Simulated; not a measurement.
# YNb: a trial structure relaxed, part 2 of 2

The task: take a trial cell of YNb to zero force and stress.

DFT PBE, scalar-relativistic, plane waves, PAW. The steps go on from the part before.

**5. Final relaxation**

The end of the coarse run is made exact in the group found at a tolerance of 0.06 Å and reduced to its primitive cell.

The input, input.yaml:

```yaml
crystal:
  lattice:
    - [3.6211288494, 0.0, 0.0]
    - [0.0, 3.6211288494, 0.0]
    - [0.0, 0.0, 3.6211288494]
  atoms:
    - { symbol: "Y", position: [0.5, 0.5, 0.5] }
    - { symbol: Nb, position: [0.0, 0.0, 0.0] }
basis:
  ecutwfc: 420
kpoints:
  mp_grid: { grid: [16, 16, 16] }
hamiltonian:
  xc: pbe
scf:
  occupations: { method: gaussian, width: 0.1 }
output:
  forces: true
  stress: true
  eigenvalues: true
  write_density: true
  write_potential: true
  elf: true
  volumetric_format: npy
relax:
  adjacent_minimum: "off"
  f_tol: 0.01
  max_steps: 80
  cell: { stress_tol: 0.05 }
```

Started as:

```console
dft run input.yaml --threads 1 --pin off --max-ram 2048MiB --backend cpu --events-out ev --progress --plain --runs-dir out
```

The log of the run (excerpt; [...] marks lines left out):

```text
Warning: RAYON_NUM_THREADS=1 ignored (pool sized by the plan → 1); use --threads N
[...]
Pseudopotentials: kind: paw
Pseudopotential: Y, paw, valence charge 11, recommended cutoff 420 eV (normal), Y.paw
Pseudopotential: Nb, paw, valence charge 13, recommended cutoff 420 eV (normal), Nb.paw
Functional definition: PBE
[...]
Crystal: 2 atoms, lattice volume = 47.482 Å³
Basis set: ecut = 420 eV, 925 PW (Γ), exchange–correlation on 50×50×50 points (8 copies of the dense FFT grid, shifted against one another)
Bands: 16, of which v1, the nominal top of the filled ones, is band 12 counted from 1 (11 counted from 0)
Symmetry: 48 space group operations
Space group: Pm-3m (ITA 221), of the structure as read, at distance tolerance 3.6e-5 Å
k-points: 165 of 4096
[...]
SCF iter   1: F=—  HF=-8399.792885 eV  |F-HF|=—  |Δ(HF+E_count)|=         —  Δρ=3.45e-3  dr2=1.05e-2  ethr=1.77e-3  ⟨swp⟩=5.0  Hψ=11373  notcnv=0
[...]
        0.000000      -0.003848      -0.000000
       -0.000000      -0.000000      -0.003848
  P = ⅓ Tr σ = -0.0038 GPa (-0.038 kbar)
--- Band table (eV; the first three rows and the last of 165) ---
  k-point 0: bands = ["-41.3117", "-28.2077", "-17.3539", "-17.3539", "-17.3539", "-8.1519", "-8.1519", "-8.1519", "8.1386", "10.8454", "10.8454", "14.1562", "14.1562", "14.1562", "17.0989", "17.0989"]
[...]
--- Relaxed structure (3 steps of the walk, 3 accepted, 1 SCFs on fresh bases) ---
  F+E_penalty+E_count = -8399.79286188 eV   max|allowed force component| = 1.828e-29 eV/Å   (the final SCF, on the basis selected at the relaxed cell)
  cell:  # Å, volume = 47.1026 Å³
    - [3.611450211872962, 1.6049416203226964e-34, 9.62964972193618e-35]
    - [3.2098832406453934e-35, 3.611450211872962, -3.209883240645393e-35]
    - [-3.209883240645393e-35, -3.209883240645393e-35, 3.611450211872962]
  atoms:
    - { symbol: Y, position: [0.49999999999999994, 0.49999999999999994, 0.49999999999999994] }
    - { symbol: Nb, position: [6.925247308665098e-38, -4.155148385015144e-37, -2.0775741925088316e-37] }
```

It took 54 s on 1 thread of Arm Neoverse N1, shared host; peak memory 0.41 GiB.

Relaxation path:

| step | E - E(step 1) (eV/cell) | largest force component (eV/Å) | pressure (GPa) | volume (Å³) |
| --- | --- | --- | --- | --- |
| 1 | 0.0000 | 0.0000 | -0.61 | 47.48 |
| 2 | -0.0004 | 0.0000 | 0.43 | 46.83 |
| 3 | -0.0008 | 0.0000 | 0.00 | 47.10 |
| 4 | -0.0007 | 0.0000 | 0.00 | 47.10 |

Step 1 is the start. Step 4 repeats the geometry before it on a plane-wave basis chosen anew for that cell, so its energy need not be comparable with the rows above.

|  | before | after | change |
| --- | --- | --- | --- |
| a (Å) | 3.621 | 3.611 | -0.3 % |
| b (Å) | 3.621 | 3.611 | -0.3 % |
| c (Å) | 3.621 | 3.611 | -0.3 % |
| volume (Å³/atom) | 23.74 | 23.55 | -0.8 % |
| shortest distance (Å) | 3.136 | 3.128 | -0.3 % |
| space group (0.01 Å) | Pm-3m | Pm-3m | same |

Forces and stress were held to the start's 48 operations: a distortion of lower symmetry was not tested.

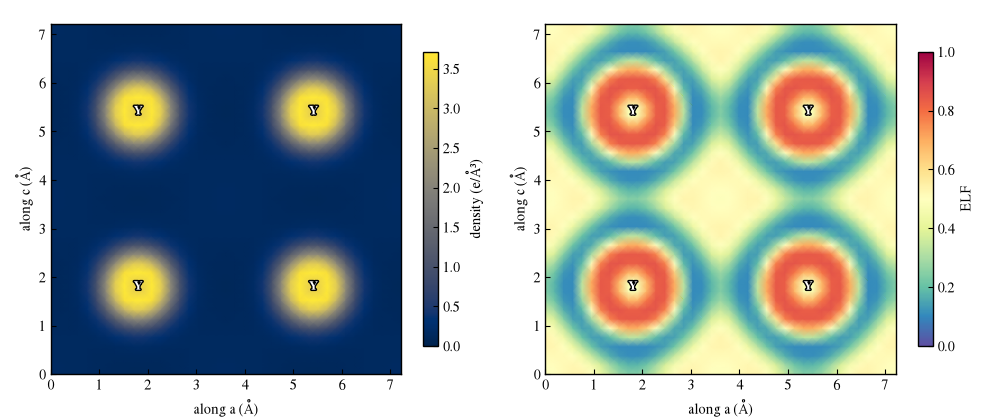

Density (left) and ELF (right) in a lattice plane of the grid's cell (edges 3.61 and 3.61 Å, at 0.500 of the third edge), which holds Y. Only atoms in the plane are labelled. Both are smooth fields of the valence electrons: close to the nuclei they are not physical.

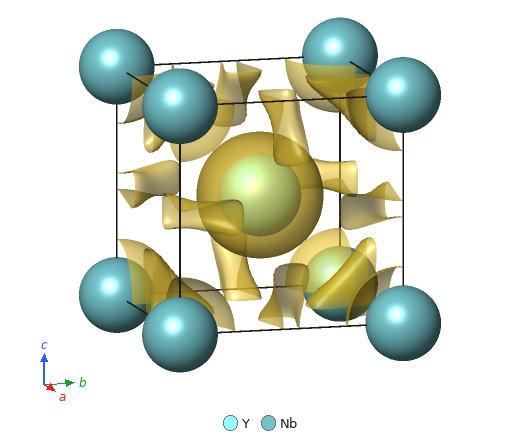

Surface of ELF = 0.47, drawn in one cell.

The highest ELF values outside the cores: 0.53 between the atoms, 1.8 Å from Nb.

**6. Variant: mp_grid.grid [13, 13, 13], occupations.method methfessel_paxton**

The input, input.yaml:

```yaml
crystal:
  lattice:
    - [3.6114502119, 0.0, 0.0]
    - [0.0, 3.6114502119, 0.0]
    - [0.0, 0.0, 3.6114502119]
  atoms:
    - { symbol: "Y", position: [0.5, 0.5, 0.5] }
    - { symbol: Nb, position: [0.0, 0.0, 0.0] }
basis:
  ecutwfc: 420
kpoints:
  mp_grid: { grid: [13, 13, 13] }
hamiltonian:
  xc: pbe
scf:
  occupations: { method: methfessel_paxton, width: 0.1 }
output:
  forces: true
  eigenvalues: true
  stress: true
```

Started as:

```console
dft run input.yaml --threads 1 --pin off --max-ram 2048MiB --backend cpu --events-out ev --progress --plain --runs-dir out
```

The log of the run (excerpt; [...] marks lines left out):

```text
Warning: RAYON_NUM_THREADS=1 ignored (pool sized by the plan → 1); use --threads N
[...]
Pseudopotentials: kind: paw
Pseudopotential: Y, paw, valence charge 11, recommended cutoff 420 eV (normal), Y.paw
Pseudopotential: Nb, paw, valence charge 13, recommended cutoff 420 eV (normal), Nb.paw
Functional definition: PBE
[...]
Crystal: 2 atoms, lattice volume = 47.103 Å³
Basis set: ecut = 420 eV, 925 PW (Γ), exchange–correlation on 50×50×50 points (8 copies of the dense FFT grid, shifted against one another)
Bands: 16, of which v1, the nominal top of the filled ones, is band 12 counted from 1 (11 counted from 0)
Symmetry: 48 space group operations
Space group: Pm-3m (ITA 221), of the structure as read, at distance tolerance 3.6e-5 Å
k-points: 84 of 2197
[...]
SCF iter   1: F=—  HF=-8399.781405 eV  |F-HF|=—  |Δ(HF+E_count)|=         —  Δρ=3.74e-3  dr2=1.22e-2  ethr=1.77e-3  ⟨swp⟩=5.0  Hψ=5794  notcnv=0
[...]
SCF converged after 6 iterations
Stability not checked: this state was not tested for a lower state beside it, because cold or Methfessel-Paxton smearing, or corrected tetrahedra, fill the levels in a way that the test cannot read (fill_not_monotonic; see scf.lower_state_search)
Free energy (F): -8399.780379 eV
[...]
E sigma→0 (E₀):  -8399.780159 eV
Entropy (-TS):   -0.000877 eV (-0.439 meV/atom)
Fermi energy:    13.296625 eV
[...]
--- Forces (eV/Å), atoms counted from 1 ---
  atom   1  Y      0.00000000    -0.00000000     0.00000000
  atom   2  Nb    -0.00000000     0.00000000     0.00000000
[...]
--- Stress (GPa, compression-positive) ---
       -0.092108       0.000000       0.000000
        0.000000      -0.092108       0.000000
        0.000000       0.000000      -0.092108
  P = ⅓ Tr σ = -0.0921 GPa (-0.921 kbar)
--- Band table (eV; the first three rows and the last of 84) ---
  k-point 0: bands = ["-41.3042", "-28.2066", "-17.3470", "-17.3470", "-17.3470", "-8.1509", "-8.1509", "-8.1509", "8.1388", "10.8468", "10.8468", "14.1597", "14.1597", "14.1597", "17.1009", "17.1009"]
[...]
```

It took 5.5 s on 1 thread of Arm Neoverse N1, shared host; peak memory 0.33 GiB.

| run | ending | energy change | pressure (GPa) | gap (eV) | force (eV/Å) | cycles | time |
| --- | --- | --- | --- | --- | --- | --- | --- |
| step 5 | converged | 0 | 0.0 | 0.00 | 0.00 | - | 54 s |
| variant | converged | +1.5 meV/atom (σ→0) | -0.1 | 0.00 | 0.00 | 6 | 5.5 s |

Changing the k-point mesh and smearing moves the energy by +1.5 meV/atom (σ→0 values). More than one kind of setting changed, and this run alone doesn't tell their shares apart.

**7. Results**

This closing draws on all 2 parts. Changes of volume or cell count from the first structure of part 1.

| quantity | value |
| --- | --- |
| symmetry at the end (tolerance 0.05 Å) | space group Pm-3m (No. 221) |
| conventional cell | a = 3.611 Å, b = 3.611 Å, c = 3.611 Å, α = 90.00°, β = 90.00°, γ = 90.00° |
| volume | 23.55 Å³/atom |
| energy over the elements | +0.59 eV/atom |
| gap on the mesh | none (metal) |

**Reading.** The space group Pm-3m (No. 221) is kept, and the volume per atom shrinks by 6.5 % from the first guess. With a positive formation energy it can't be a ground state. No finished test with a distortion of lower symmetry is shown, so the end may be a saddle point. Other magnetic orders were not searched.
